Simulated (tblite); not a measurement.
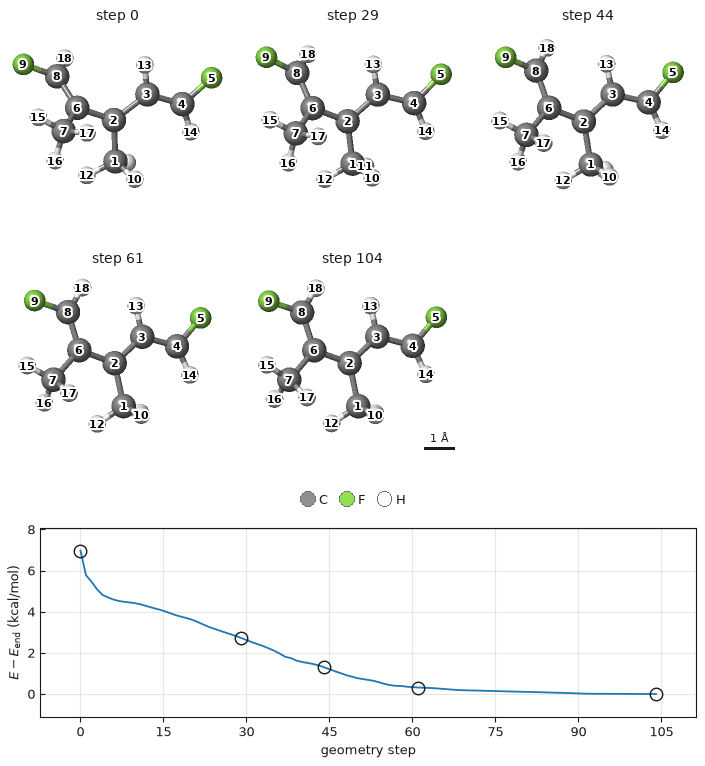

Frames of a relaxation of C$_{7}$H$_{9}$F$_{2}$ (multiplicity 2), marked on the history of the run. The picture is a ball-and-stick view, seen at a tilt.

All numbers below come from tblite 0.8.0, GFN2-xTB geometry optimisation, gas phase. 

**What happens along the run?**

H18 moves most after the best rigid fit: 1.06 Å. Largest moves by element: H 1.06 Å, F 0.79 Å, C 0.61 Å. Some distances before and after: C2–C6 1.463 → 1.424 Å, C2–C3 1.446 → 1.411 Å, C1–H11 1.105 → 1.086 Å, C6–C8 1.348 → 1.356 Å. Among the angles between lasting bonds that change: C7–C6–C8 121.6° → 118.0°, C1–C2–C6 116.2° → 119.1°, H11–C1–H12 106.0° → 108.2°. Among other motions, groups turn about C2–C6 by about 50°. Over 104 geometry steps the energy falls by 6.97 kcal/mol. Cost: 1.1 s on 1 thread of Arm Neoverse N1, with other jobs on the host. From step 0 to 29: F9 moves most (0.42 Å), energy −4.24 kcal/mol. From step 29 to 44: H18 moves most (0.42 Å), energy −1.42 kcal/mol. From step 44 to 61: H18 moves most (0.44 Å), energy −0.99 kcal/mol. From step 61 to 104: H15 moves most (0.27 Å), energy −0.31 kcal/mol.

```tsv
step	E − E(0), kcal/mol
0	0.00
1	-1.20
2	-1.51
3	-1.88
4	-2.16
5	-2.28
6	-2.38
7	-2.45
8	-2.49
9	-2.52
10	-2.56
15	-2.93
20	-3.35
25	-3.88
30	-4.35
35	-4.87
40	-5.41
45	-5.76
50	-6.20
55	-6.48
59	-6.62
64	-6.69
69	-6.79
74	-6.82
79	-6.86
84	-6.89
89	-6.93
94	-6.96
99	-6.97
104	-6.97
```
